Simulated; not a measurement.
# How bonds meet in 57SiO₂–27Al₂O₃–16BaO (mol %) glass

A 57SiO₂–27Al₂O₃–16BaO (mol %) glass at 3.14 g/cm³. 149 atoms were melted at 4000 K with the pair potential of Pedone and co-workers (2006) and cooled to 300 K at 25 K/ps. After that cell and atoms were relaxed with PBE, which took the density from 3.04 to 3.14 g/cm³.

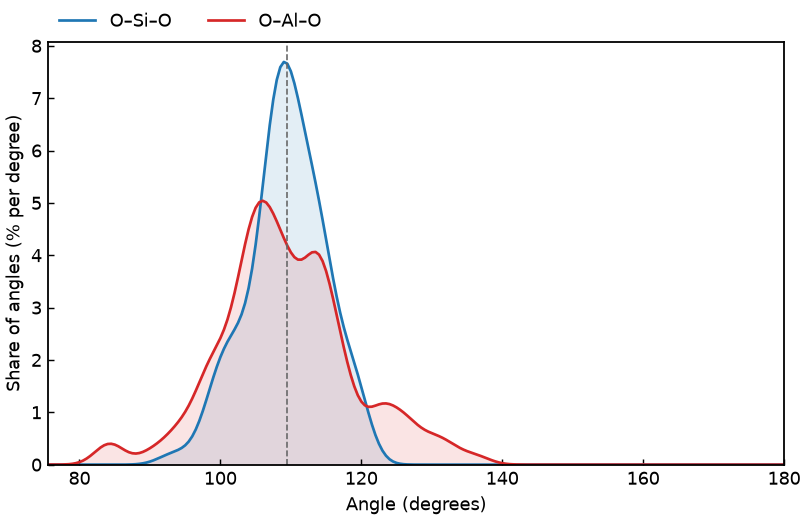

The O–Si–O angles average 109.4° with a standard deviation of 5.4°; every Si atom has four neighbours, and a regular tetrahedron has 109.5° (dashed). The O–Al–O angles average 109.3° with a standard deviation of 9.5°; every Al atom has four neighbours, and a regular tetrahedron has 109.5° (dashed). The curves are smoothed by 2°.

Unless a measurement is named, the values are calculated.

Run time: 8.1 min on 4 threads of Arm Neoverse V2, shared host (cell relaxation, PBE, Ba7Al24Si25O93, 149 atoms, k-mesh 1×1×1, cutoff 420 eV).
